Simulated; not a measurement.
# Layer-resolved density of states of Pt(111)-(2x2)-S, hcp site

The density of states of Pt(111)-(2x2)-S, hcp site, projected onto the atoms of each layer (PBE, 12 × 12 k-points in the plane). Symbols along the top name the layers, the dashed line is the Fermi level. The brightest or darkest 1 % of values share one colour.

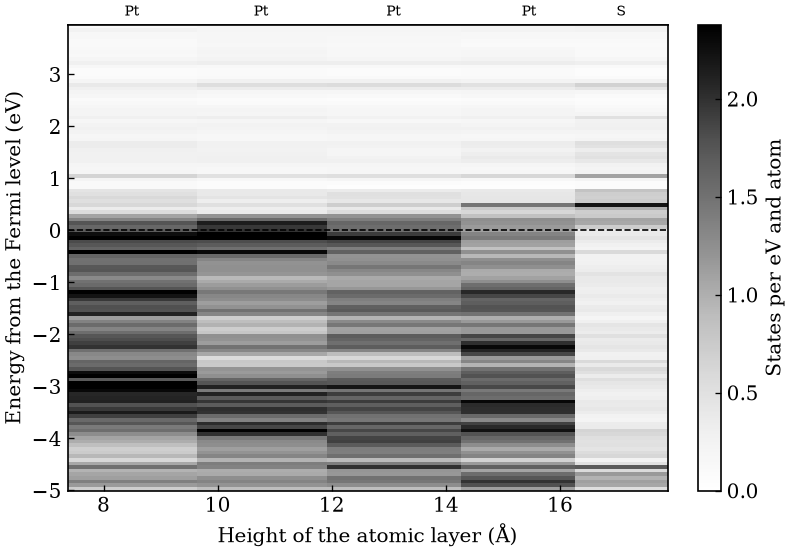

Within 1 eV of the Fermi level the Pt layer at 8.5 Å has the most states, 1.26 per eV and atom, and the S layer at 17.1 Å (one atom a cell, where full layers have four) the fewest, 0.56. Spin–orbit coupling is left out.

Values given without a source come from calculations.

The run (SCF and DOS, PBE, Pt16S, 17 atoms, k-mesh 12×12×1, cutoff 420 eV) took 1.9 min on 4 threads of Arm Neoverse V2, shared host.
